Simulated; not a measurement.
# TiN$_{3}$H$_{7}$S: molecular dynamics (part 1 of 4)

TiN$_{3}$H$_{7}$S, computed with RKS BLYP-D4/def2-SVP.

It belongs to a series of runs on one base structure; here: dynamics from the highest image of the converged band. Figures and captions count atoms from 1; the log counts them from 0 in places.

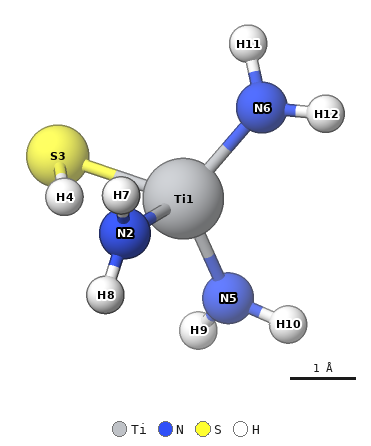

**Figure 1.** The starting structure (ball-and-stick view, seen at a tilt; atoms are numbered from 1 in the order of the input). Sticks mark near contacts.

**Input file**
```yaml
crystal:
  periodic: [false, false, false]
  atoms:
    - { symbol: Ti, position_ang: [-0.305022, 0.186951, -0.064043] }
    - { symbol: "N", position_ang: [1.428871, -0.644887, -0.689507] }
    - { symbol: S, position_ang: [-0.679805, 0.955672, -2.106676] }
    - { symbol: H, position_ang: [0.678193, 0.088043, -1.769066] }
    - { symbol: "N", position_ang: [0.078063, 1.542425, 1.200452] }
    - { symbol: "N", position_ang: [-1.515409, -1.162824, 0.483841] }
    - { symbol: H, position_ang: [1.537292, -1.620674, -0.986217] }
    - { symbol: H, position_ang: [2.348351, -0.20166, -0.585938] }
    - { symbol: H, position_ang: [0.112722, 2.545608, 0.983131] }
    - { symbol: H, position_ang: [0.179587, 1.411321, 2.214948] }
    - { symbol: H, position_ang: [-2.267928, -1.535676, -0.107669] }
    - { symbol: H, position_ang: [-1.594917, -1.5642, 1.426848] }
basis:
  gaussian: { orbitals: def2-SVP }
hamiltonian:
  xc: blyp
  dispersion: d4
md:
  timestep: 0.5
  n_steps: 200
  ensemble: nve
  temperature: 300.0
  initial_velocities: maxwell_boltzmann
  seed: 11651
```

Command:
```bash
dft run input.yaml --threads 4 --pin off --max-ram 5120MiB --backend cpu --events-out ev --progress --plain --runs-dir out
```

**What the program printed**
```
Engine: dft, aarch64-unknown-linux-gnu
Functional definition: BLYP
  parameter beta = 0.0042
  parameter a = 0.04918
  parameter b = 0.132
  parameter c = 0.2533
  parameter d = 0.349
  exchange = b88_x(beta = beta)
  correlation = lyp_c(a = a, b = b, c = c, d = d)
1507 factors; their error is unknown
mean field evaluation 1: about -38500.7015 eV, gradient 1.1e2 eV
mean field evaluation 2: about -38175.7225 eV, gradient 3.8e2 eV
mean field evaluation 4: about -38361.4953 eV, gradient 3.0e2 eV
mean field evaluation 8: about -38527.2087 eV, gradient 2.2e-1 eV
mean field -38527.20877878 eV, -1415.8488079401 hartree, gradient 2.4e-5 eV, S^2 0.000000; 0 other end points of the search recorded, 0 dependent functions left out
the calculation of the forces begins
reference -38527.20923675 eV, -1415.8488247700 hartree; 33, 33 occupied and 93, 93 virtual orbitals, 1507 factors
md step     0: t =     0.00 fs  T =   300.0 K  F+E_penalty+E_count = -38527.84210455 eV  E_kin = 0.387780 eV  conserved = -38527.45432456 eV  (50 SCF iters)
these checks for a lower state are left out or cut short: starts, cluster_reference, orbital_swaps, neighbouring_geometries, increment
1507 factors; their error is unknown
mean field evaluation 16: about -38527.2063 eV, gradient 7.7e-5 eV
mean field -38527.20629594 eV, -1415.8487166974 hartree, gradient 2.4e-5 eV, S^2 0.000000; 0 other end points of the search recorded, 0 dependent functions left out
the calculation of the forces begins
reference -38527.20675425 eV, -1415.8487335399 hartree; 33, 33 occupied and 93, 93 virtual orbitals, 1507 factors
md step     1: t =     0.50 fs  T =   297.0 K  F+E_penalty+E_count = -38527.83811054 eV  E_kin = 0.383903 eV  conserved = -38527.45420761 eV  (36 SCF iters, 3 dispersion substeps)
[... from here on the SCF iterations and repeated set-up lines of each step are left out, up to the last step ...]
md step     2: t =     1.00 fs  T =   288.4 K  F+E_penalty+E_count = -38527.82677856 eV  E_kin = 0.372847 eV  conserved = -38527.45393194 eV  (35 SCF iters, 3 dispersion substeps)
md step     3: t =     1.50 fs  T =   277.5 K  F+E_penalty+E_count = -38527.81234829 eV  E_kin = 0.358742 eV  conserved = -38527.45360634 eV  (36 SCF iters, 3 dispersion substeps)
md step     4: t =     2.00 fs  T =   268.1 K  F+E_penalty+E_count = -38527.79986473 eV  E_kin = 0.346503 eV  conserved = -38527.45336143 eV  (35 SCF iters, 3 dispersion substeps)
md step     5: t =     2.50 fs  T =   262.9 K  F+E_penalty+E_count = -38527.79315726 eV  E_kin = 0.339866 eV  conserved = -38527.45329130 eV  (36 SCF iters, 3 dispersion substeps)
md step     6: t =     3.00 fs  T =   263.0 K  F+E_penalty+E_count = -38527.79339515 eV  E_kin = 0.339990 eV  conserved = -38527.45340493 eV  (35 SCF iters, 3 dispersion substeps)
md step     7: t =     3.50 fs  T =   267.1 K  F+E_penalty+E_count = -38527.79893172 eV  E_kin = 0.345307 eV  conserved = -38527.45362507 eV  (35 SCF iters, 3 dispersion substeps)
md step     8: t =     4.00 fs  T =   272.8 K  F+E_penalty+E_count = -38527.80646800 eV  E_kin = 0.352634 eV  conserved = -38527.45383376 eV  (34 SCF iters, 3 dispersion substeps)
md step     9: t =     4.50 fs  T =   277.7 K  F+E_penalty+E_count = -38527.81287791 eV  E_kin = 0.358952 eV  conserved = -38527.45392619 eV  (35 SCF iters, 3 dispersion substeps)
md step    10: t =     5.00 fs  T =   280.8 K  F+E_penalty+E_count = -38527.81684595 eV  E_kin = 0.362998 eV  conserved = -38527.45384839 eV  (35 SCF iters, 3 dispersion substeps)
md step    11: t =     5.50 fs  T =   283.2 K  F+E_penalty+E_count = -38527.81973175 eV  E_kin = 0.366124 eV  conserved = -38527.45360795 eV  (35 SCF iters, 3 dispersion substeps)
md step    12: t =     6.00 fs  T =   287.9 K  F+E_penalty+E_count = -38527.82545933 eV  E_kin = 0.372187 eV  conserved = -38527.45327234 eV  (34 SCF iters, 3 dispersion substeps)
md step    13: t =     6.50 fs  T =   299.0 K  F+E_penalty+E_count = -38527.83945325 eV  E_kin = 0.386495 eV  conserved = -38527.45295862 eV  (35 SCF iters, 3 dispersion substeps)
md step    14: t =     7.00 fs  T =   320.3 K  F+E_penalty+E_count = -38527.86680972 eV  E_kin = 0.414002 eV  conserved = -38527.45280809 eV  (35 SCF iters, 3 dispersion substeps)
md step    15: t =     7.50 fs  T =   353.7 K  F+E_penalty+E_count = -38527.91014083 eV  E_kin = 0.457198 eV  conserved = -38527.45294332 eV  (36 SCF iters, 3 dispersion substeps)
md step    16: t =     8.00 fs  T =   397.9 K  F+E_penalty+E_count = -38527.96776741 eV  E_kin = 0.514338 eV  conserved = -38527.45342984 eV  (36 SCF iters, 3 dispersion substeps)
md step    17: t =     8.50 fs  T =   447.6 K  F+E_penalty+E_count = -38528.03286005 eV  E_kin = 0.578600 eV  conserved = -38527.45425989 eV  (36 SCF iters, 3 dispersion substeps)
md step    18: t =     9.00 fs  T =   493.9 K  F+E_penalty+E_count = -38528.09379202 eV  E_kin = 0.638452 eV  conserved = -38527.45534010 eV  (35 SCF iters, 3 dispersion substeps)
md step    19: t =     9.50 fs  T =   525.7 K  F+E_penalty+E_count = -38528.13591520 eV  E_kin = 0.679488 eV  conserved = -38527.45642689 eV  (36 SCF iters, 3 dispersion substeps)
md step    20: t =    10.00 fs  T =   532.7 K  F+E_penalty+E_count = -38528.14560812 eV  E_kin = 0.688586 eV  conserved = -38527.45702257 eV  (35 SCF iters, 3 dispersion substeps)
md step    21: t =    10.50 fs  T =   511.6 K  F+E_penalty+E_count = -38528.11774895 eV  E_kin = 0.661310 eV  conserved = -38527.45643911 eV  (35 SCF iters, 3 dispersion substeps)
md step    22: t =    11.00 fs  T =   472.4 K  F+E_penalty+E_count = -38528.06501795 eV  E_kin = 0.610630 eV  conserved = -38527.45438788 eV  (35 SCF iters, 3 dispersion substeps)
md step    23: t =    11.50 fs  T =   439.8 K  F+E_penalty+E_count = -38528.02031296 eV  E_kin = 0.568424 eV  conserved = -38527.45188855 eV  (36 SCF iters, 3 dispersion substeps)
md step    24: t =    12.00 fs  T =   440.8 K  F+E_penalty+E_count = -38528.02074813 eV  E_kin = 0.569731 eV  conserved = -38527.45101706 eV  (35 SCF iters, 3 dispersion substeps)
md step    25: t =    12.50 fs  T =   484.2 K  F+E_penalty+E_count = -38528.07866067 eV  E_kin = 0.625916 eV  conserved = -38527.45274469 eV  (35 SCF iters, 3 dispersion substeps)
md step    26: t =    13.00 fs  T =   551.7 K  F+E_penalty+E_count = -38528.16873711 eV  E_kin = 0.713069 eV  conserved = -38527.45566767 eV  (35 SCF iters, 3 dispersion substeps)
md step    27: t =    13.50 fs  T =   610.9 K  F+E_penalty+E_count = -38528.24741282 eV  E_kin = 0.789690 eV  conserved = -38527.45772314 eV  (24 SCF iters, 3 dispersion substeps)
md step    28: t =    14.00 fs  T =   637.6 K  F+E_penalty+E_count = -38528.28229786 eV  E_kin = 0.824173 eV  conserved = -38527.45812481 eV  (35 SCF iters, 3 dispersion substeps)
md step    29: t =    14.50 fs  T =   624.9 K  F+E_penalty+E_count = -38528.26499447 eV  E_kin = 0.807703 eV  conserved = -38527.45729179 eV  (35 SCF iters, 3 dispersion substeps)
md step    30: t =    15.00 fs  T =   580.6 K  F+E_penalty+E_count = -38528.20638737 eV  E_kin = 0.750465 eV  conserved = -38527.45592242 eV  (36 SCF iters, 3 dispersion substeps)
md step    31: t =    15.50 fs  T =   520.0 K  F+E_penalty+E_count = -38528.12664658 eV  E_kin = 0.672138 eV  conserved = -38527.45450869 eV  (36 SCF iters, 3 dispersion substeps)
md step    32: t =    16.00 fs  T =   459.7 K  F+E_penalty+E_count = -38528.04750345 eV  E_kin = 0.594191 eV  conserved = -38527.45331214 eV  (37 SCF iters, 3 dispersion substeps)
md step    33: t =    16.50 fs  T =   414.1 K  F+E_penalty+E_count = -38527.98777589 eV  E_kin = 0.535306 eV  conserved = -38527.45247035 eV  (36 SCF iters, 3 dispersion substeps)
md step    34: t =    17.00 fs  T =   393.6 K  F+E_penalty+E_count = -38527.96087249 eV  E_kin = 0.508812 eV  conserved = -38527.45206089 eV  (35 SCF iters, 3 dispersion substeps)
md step    35: t =    17.50 fs  T =   403.3 K  F+E_penalty+E_count = -38527.97337794 eV  E_kin = 0.521262 eV  conserved = -38527.45211574 eV  (36 SCF iters, 3 dispersion substeps)
md step    36: t =    18.00 fs  T =   442.4 K  F+E_penalty+E_count = -38528.02445882 eV  E_kin = 0.571825 eV  conserved = -38527.45263344 eV  (36 SCF iters, 3 dispersion substeps)
md step    37: t =    18.50 fs  T =   504.6 K  F+E_penalty+E_count = -38528.10589150 eV  E_kin = 0.652286 eV  conserved = -38527.45360586 eV  (36 SCF iters, 3 dispersion substeps)
md step    38: t =    19.00 fs  T =   578.2 K  F+E_penalty+E_count = -38528.20234837 eV  E_kin = 0.747319 eV  conserved = -38527.45502960 eV  (36 SCF iters, 3 dispersion substeps)
md step    39: t =    19.50 fs  T =   646.0 K  F+E_penalty+E_count = -38528.29189594 eV  E_kin = 0.835068 eV  conserved = -38527.45682756 eV  (36 SCF iters, 3 dispersion substeps)
md step    40: t =    20.00 fs  T =   688.0 K  F+E_penalty+E_count = -38528.34796274 eV  E_kin = 0.889331 eV  conserved = -38527.45863179 eV  (36 SCF iters, 3 dispersion substeps)
md step    41: t =    20.50 fs  T =   685.8 K  F+E_penalty+E_count = -38528.34595538 eV  E_kin = 0.886452 eV  conserved = -38527.45950354 eV  (24 SCF iters, 3 dispersion substeps)
md step    42: t =    21.00 fs  T =   634.2 K  F+E_penalty+E_count = -38528.27790917 eV  E_kin = 0.819816 eV  conserved = -38527.45809331 eV  (36 SCF iters, 3 dispersion substeps)
md step    43: t =    21.50 fs  T =   554.7 K  F+E_penalty+E_count = -38528.17105793 eV  E_kin = 0.716982 eV  conserved = -38527.45407632 eV  (36 SCF iters, 3 dispersion substeps)
md step    44: t =    22.00 fs  T =   494.2 K  F+E_penalty+E_count = -38528.08879906 eV  E_kin = 0.638740 eV  conserved = -38527.45005875 eV  (36 SCF iters, 3 dispersion substeps)
md step    45: t =    22.50 fs  T =   495.7 K  F+E_penalty+E_count = -38528.09073822 eV  E_kin = 0.640778 eV  conserved = -38527.44995998 eV  (35 SCF iters, 3 dispersion substeps)
md step    46: t =    23.00 fs  T =   560.4 K  F+E_penalty+E_count = -38528.17827295 eV  E_kin = 0.724370 eV  conserved = -38527.45390290 eV  (35 SCF iters, 3 dispersion substeps)
md step    47: t =    23.50 fs  T =   645.9 K  F+E_penalty+E_count = -38528.29289832 eV  E_kin = 0.834869 eV  conserved = -38527.45802981 eV  (36 SCF iters, 3 dispersion substeps)
md step    48: t =    24.00 fs  T =   704.1 K  F+E_penalty+E_count = -38528.36967208 eV  E_kin = 0.910096 eV  conserved = -38527.45957619 eV  (36 SCF iters, 3 dispersion substeps)
md step    49: t =    24.50 fs  T =   712.2 K  F+E_penalty+E_count = -38528.37935147 eV  E_kin = 0.920614 eV  conserved = -38527.45873739 eV  (36 SCF iters, 3 dispersion substeps)
md step    50: t =    25.00 fs  T =   675.0 K  F+E_penalty+E_count = -38528.32941651 eV  E_kin = 0.872562 eV  conserved = -38527.45685447 eV  (36 SCF iters, 3 dispersion substeps)
md step    51: t =    25.50 fs  T =   611.8 K  F+E_penalty+E_count = -38528.24571907 eV  E_kin = 0.790786 eV  conserved = -38527.45493284 eV  (36 SCF iters, 3 dispersion substeps)
md step    52: t =    26.00 fs  T =   544.2 K  F+E_penalty+E_count = -38528.15681929 eV  E_kin = 0.703393 eV  conserved = -38527.45342614 eV  (36 SCF iters, 3 dispersion substeps)
md step    53: t =    26.50 fs  T =   490.1 K  F+E_penalty+E_count = -38528.08603141 eV  E_kin = 0.633564 eV  conserved = -38527.45246730 eV  (35 SCF iters, 3 dispersion substeps)
md step    54: t =    27.00 fs  T =   461.5 K  F+E_penalty+E_count = -38528.04857499 eV  E_kin = 0.596520 eV  conserved = -38527.45205488 eV  (36 SCF iters, 3 dispersion substeps)
md step    55: t =    27.50 fs  T =   463.4 K  F+E_penalty+E_count = -38528.05112991 eV  E_kin = 0.598987 eV  conserved = -38527.45214248 eV  (24 SCF iters, 3 dispersion substeps)
md step    56: t =    28.00 fs  T =   494.8 K  F+E_penalty+E_count = -38528.09233549 eV  E_kin = 0.639643 eV  conserved = -38527.45269292 eV  (36 SCF iters, 3 dispersion substeps)
md step    57: t =    28.50 fs  T =   549.0 K  F+E_penalty+E_count = -38528.16335633 eV  E_kin = 0.709642 eV  conserved = -38527.45371390 eV  (36 SCF iters, 3 dispersion substeps)
md step    58: t =    29.00 fs  T =   613.3 K  F+E_penalty+E_count = -38528.24801510 eV  E_kin = 0.792779 eV  conserved = -38527.45523564 eV  (36 SCF iters, 3 dispersion substeps)
md step    59: t =    29.50 fs  T =   669.8 K  F+E_penalty+E_count = -38528.32292999 eV  E_kin = 0.865758 eV  conserved = -38527.45717165 eV  (36 SCF iters, 3 dispersion substeps)
md step    60: t =    30.00 fs  T =   696.9 K  F+E_penalty+E_count = -38528.35985855 eV  E_kin = 0.900832 eV  conserved = -38527.45902647 eV  (36 SCF iters, 3 dispersion substeps)
md step    61: t =    30.50 fs  T =   676.7 K  F+E_penalty+E_count = -38528.33439001 eV  E_kin = 0.874763 eV  conserved = -38527.45962685 eV  (35 SCF iters, 3 dispersion substeps)
md step    62: t =    31.00 fs  T =   608.3 K  F+E_penalty+E_count = -38528.24384271 eV  E_kin = 0.786279 eV  conserved = -38527.45756338 eV  (35 SCF iters, 3 dispersion substeps)
md step    63: t =    31.50 fs  T =   520.4 K  F+E_penalty+E_count = -38528.12582973 eV  E_kin = 0.672732 eV  conserved = -38527.45309738 eV  (35 SCF iters, 3 dispersion substeps)
md step    64: t =    32.00 fs  T =   464.5 K  F+E_penalty+E_count = -38528.05011579 eV  E_kin = 0.600417 eV  conserved = -38527.44969911 eV  (36 SCF iters, 3 dispersion substeps)
md step    65: t =    32.50 fs  T =   476.8 K  F+E_penalty+E_count = -38528.06714117 eV  E_kin = 0.616269 eV  conserved = -38527.45087208 eV  (35 SCF iters, 3 dispersion substeps)
md step    66: t =    33.00 fs  T =   545.0 K  F+E_penalty+E_count = -38528.15977027 eV  E_kin = 0.704511 eV  conserved = -38527.45525938 eV  (35 SCF iters, 3 dispersion substeps)
md step    67: t =    33.50 fs  T =   621.2 K  F+E_penalty+E_count = -38528.26165865 eV  E_kin = 0.802942 eV  conserved = -38527.45871629 eV  (35 SCF iters, 3 dispersion substeps)
md step    68: t =    34.00 fs  T =   662.6 K  F+E_penalty+E_count = -38528.31590835 eV  E_kin = 0.856503 eV  conserved = -38527.45940535 eV  (35 SCF iters, 3 dispersion substeps)
md step    69: t =    34.50 fs  T =   655.4 K  F+E_penalty+E_count = -38528.30530903 eV  E_kin = 0.847156 eV  conserved = -38527.45815258 eV  (24 SCF iters, 3 dispersion substeps)
md step    70: t =    35.00 fs  T =   609.2 K  F+E_penalty+E_count = -38528.24379983 eV  E_kin = 0.787511 eV  conserved = -38527.45628833 eV  (35 SCF iters, 3 dispersion substeps)
md step    71: t =    35.50 fs  T =   543.7 K  F+E_penalty+E_count = -38528.15736887 eV  E_kin = 0.702782 eV  conserved = -38527.45458657 eV  (35 SCF iters, 3 dispersion substeps)
md step    72: t =    36.00 fs  T =   478.2 K  F+E_penalty+E_count = -38528.07143923 eV  E_kin = 0.618116 eV  conserved = -38527.45332351 eV  (35 SCF iters, 3 dispersion substeps)
md step    73: t =    36.50 fs  T =   427.9 K  F+E_penalty+E_count = -38528.00559889 eV  E_kin = 0.553051 eV  conserved = -38527.45254798 eV  (35 SCF iters, 3 dispersion substeps)
md step    74: t =    37.00 fs  T =   402.2 K  F+E_penalty+E_count = -38527.97214619 eV  E_kin = 0.519909 eV  conserved = -38527.45223769 eV  (35 SCF iters, 3 dispersion substeps)
md step    75: t =    37.50 fs  T =   405.1 K  F+E_penalty+E_count = -38527.97605355 eV  E_kin = 0.523688 eV  conserved = -38527.45236538 eV  (35 SCF iters, 3 dispersion substeps)
md step    76: t =    38.00 fs  T =   435.0 K  F+E_penalty+E_count = -38528.01522388 eV  E_kin = 0.562286 eV  conserved = -38527.45293758 eV  (36 SCF iters, 3 dispersion substeps)
md step    77: t =    38.50 fs  T =   484.6 K  F+E_penalty+E_count = -38528.08044498 eV  E_kin = 0.626446 eV  conserved = -38527.45399945 eV  (36 SCF iters, 3 dispersion substeps)
md step    78: t =    39.00 fs  T =   541.1 K  F+E_penalty+E_count = -38528.15502150 eV  E_kin = 0.699455 eV  conserved = -38527.45556654 eV  (35 SCF iters, 3 dispersion substeps)
md step    79: t =    39.50 fs  T =   586.2 K  F+E_penalty+E_count = -38528.21521336 eV  E_kin = 0.757777 eV  conserved = -38527.45743670 eV  (35 SCF iters, 3 dispersion substeps)
md step    80: t =    40.00 fs  T =   599.9 K  F+E_penalty+E_count = -38528.23430535 eV  E_kin = 0.775393 eV  conserved = -38527.45891246 eV  (35 SCF iters, 3 dispersion substeps)
md step    81: t =    40.50 fs  T =   568.8 K  F+E_penalty+E_count = -38528.19400507 eV  E_kin = 0.735266 eV  conserved = -38527.45873857 eV  (35 SCF iters, 3 dispersion substeps)
md step    82: t =    41.00 fs  T =   500.3 K  F+E_penalty+E_count = -38528.10267778 eV  E_kin = 0.646686 eV  conserved = -38527.45599177 eV  (35 SCF iters, 3 dispersion substeps)
md step    83: t =    41.50 fs  T =   428.7 K  F+E_penalty+E_count = -38528.00606371 eV  E_kin = 0.554104 eV  conserved = -38527.45196009 eV  (26 SCF iters, 3 dispersion substeps)
md step    84: t =    42.00 fs  T =   398.6 K  F+E_penalty+E_count = -38527.96541121 eV  E_kin = 0.515208 eV  conserved = -38527.45020298 eV  (35 SCF iters, 3 dispersion substeps)
md step    85: t =    42.50 fs  T =   428.7 K  F+E_penalty+E_count = -38528.00666907 eV  E_kin = 0.554174 eV  conserved = -38527.45249478 eV  (35 SCF iters, 3 dispersion substeps)
md step    86: t =    43.00 fs  T =   495.0 K  F+E_penalty+E_count = -38528.09620423 eV  E_kin = 0.639856 eV  conserved = -38527.45634821 eV  (35 SCF iters, 3 dispersion substeps)
md step    87: t =    43.50 fs  T =   554.1 K  F+E_penalty+E_count = -38528.17480209 eV  E_kin = 0.716214 eV  conserved = -38527.45858853 eV  (35 SCF iters, 3 dispersion substeps)
md step    88: t =    44.00 fs  T =   576.6 K  F+E_penalty+E_count = -38528.20387734 eV  E_kin = 0.745312 eV  conserved = -38527.45856547 eV  (35 SCF iters, 3 dispersion substeps)
md step    89: t =    44.50 fs  T =   557.9 K  F+E_penalty+E_count = -38528.17838711 eV  E_kin = 0.721096 eV  conserved = -38527.45729116 eV  (35 SCF iters, 3 dispersion substeps)
md step    90: t =    45.00 fs  T =   509.4 K  F+E_penalty+E_count = -38528.11418140 eV  E_kin = 0.658424 eV  conserved = -38527.45575703 eV  (35 SCF iters, 3 dispersion substeps)
md step    91: t =    45.50 fs  T =   447.8 K  F+E_penalty+E_count = -38528.03320622 eV  E_kin = 0.578773 eV  conserved = -38527.45443359 eV  (35 SCF iters, 3 dispersion substeps)
md step    92: t =    46.00 fs  T =   388.4 K  F+E_penalty+E_count = -38527.95550015 eV  E_kin = 0.502045 eV  conserved = -38527.45345516 eV  (35 SCF iters, 3 dispersion substeps)
md step    93: t =    46.50 fs  T =   343.1 K  F+E_penalty+E_count = -38527.89635789 eV  E_kin = 0.443525 eV  conserved = -38527.45283307 eV  (35 SCF iters, 3 dispersion substeps)
md step    94: t =    47.00 fs  T =   319.6 K  F+E_penalty+E_count = -38527.86567885 eV  E_kin = 0.413125 eV  conserved = -38527.45255367 eV  (35 SCF iters, 3 dispersion substeps)
md step    95: t =    47.50 fs  T =   321.3 K  F+E_penalty+E_count = -38527.86791765 eV  E_kin = 0.415297 eV  conserved = -38527.45262096 eV  (35 SCF iters, 3 dispersion substeps)
md step    96: t =    48.00 fs  T =   347.2 K  F+E_penalty+E_count = -38527.90191787 eV  E_kin = 0.448838 eV  conserved = -38527.45307983 eV  (35 SCF iters, 3 dispersion substeps)
md step    97: t =    48.50 fs  T =   391.7 K  F+E_penalty+E_count = -38527.96028752 eV  E_kin = 0.506283 eV  conserved = -38527.45400474 eV  (35 SCF iters, 3 dispersion substeps)
md step    98: t =    49.00 fs  T =   443.4 K  F+E_penalty+E_count = -38528.02855766 eV  E_kin = 0.573140 eV  conserved = -38527.45541812 eV  (34 SCF iters, 3 dispersion substeps)
md step    99: t =    49.50 fs  T =   486.1 K  F+E_penalty+E_count = -38528.08543637 eV  E_kin = 0.628325 eV  conserved = -38527.45711152 eV  (35 SCF iters, 3 dispersion substeps)
```

The BLYP-D4/def2-SVP dynamics run behind this (12 atoms in its input) took 10 min (wall time) on 4 threads of Arm Neoverse N1, with a peak memory of 0.22 GiB. The host was shared with other jobs. The program was a development build.
